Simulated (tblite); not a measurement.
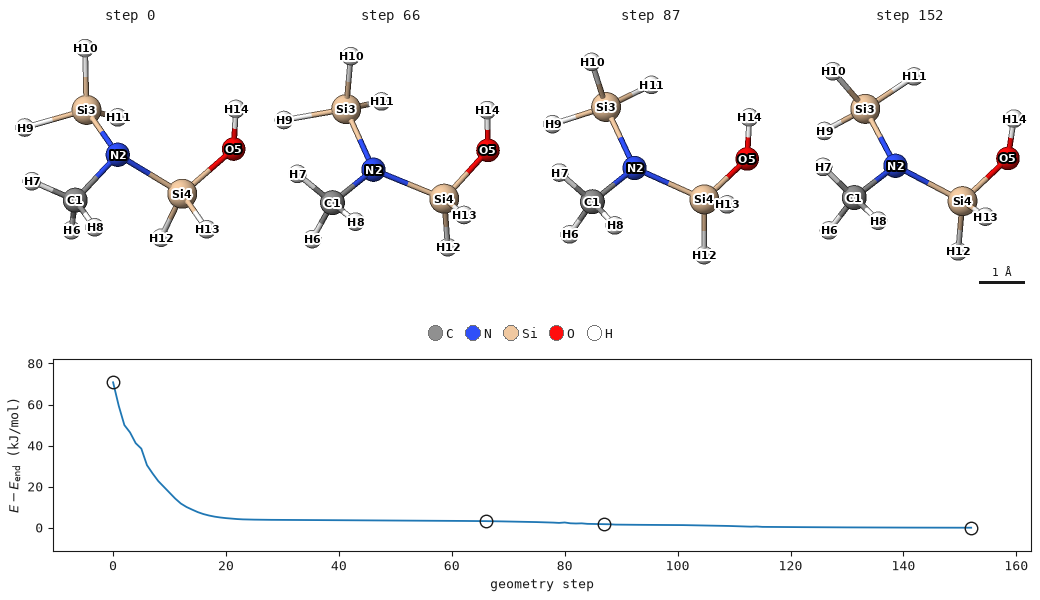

Frames of a relaxation of CH9NOSi2, marked on the history of the run. A ball-and-stick model, seen at a tilt.

Level of theory: GFN2-xTB geometry optimisation, gas phase (tblite 0.8.0). 

Q: Describe the path.

A: H11 moves most after the best rigid fit: 1.17 Å. Largest moves by element: H 1.17 Å, N 0.46 Å, O 0.32 Å, Si 0.21 Å, C 0.11 Å. Near-neighbour distances that change, for instance: Si4–O5 1.695 → 1.619 Å, N2–Si4 1.795 → 1.739 Å, N2–Si3 1.779 → 1.734 Å, C1–H6 1.116 → 1.094 Å. Among the angles between lasting bonds that change: Si3–N2–Si4 111.9° → 126.0°, C1–N2–Si4 105.8° → 115.7°, O5–Si4–H12 110.3° → 101.4°. Over 152 geometry steps the energy falls by 70.8 kJ/mol. From step 0 to 66: H12 moves most (0.64 Å), energy −67.6 kJ/mol. From step 66 to 87: H11 moves most (0.55 Å), energy −1.49 kJ/mol. From step 87 to 152: H10 moves most (0.49 Å), energy −1.72 kJ/mol.

Timing: the GFN2-xTB geometry optimisation behind this (14 atoms in its input) needed 0.83 s of wall time on one thread of Arm Neoverse V1, with a peak memory of 0.18 GiB. The host was shared with other jobs, which can slow a run.
